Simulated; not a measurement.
# Complex band structure of Zn₂TeS

Zn₂TeS (space group P4̄m2, No. 115), a = 4.052 Å and c = 5.686 Å. The states were computed for this cell by PBEsol. Shown are waves along the normal of the (100) plane, without any component across it: on the right those that travel, on the left how fast the others decay. Energies count from the highest filled level.

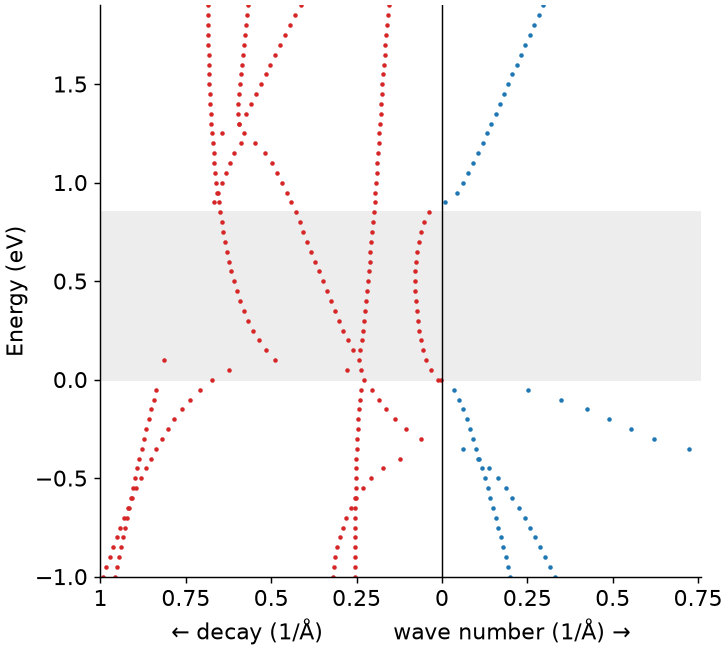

In the shaded range no wave travels along this direction; there every state dies off. The slowest one falls off by a factor e over 12.8 Å where it decays the fastest, 0.5 eV above the lower edge of that range. The chance to tunnel goes with the square of the amplitude: a layer 2.0 nm thick passes of the order of exp(−2 × 0.08 × 20) = 0.04 of the waves at that energy. PBEsol makes the gap too small as a rule, and with it the decay. Whether Zn₂TeS takes this structure at room conditions isn't tested here.

Measured cost: 38 s on 2 threads of Arm Neoverse V2, shared host (SCF and transmission, PBEsol, Zn2TeS, 4 atoms, k-mesh 6×4×6, cutoff 420 eV).
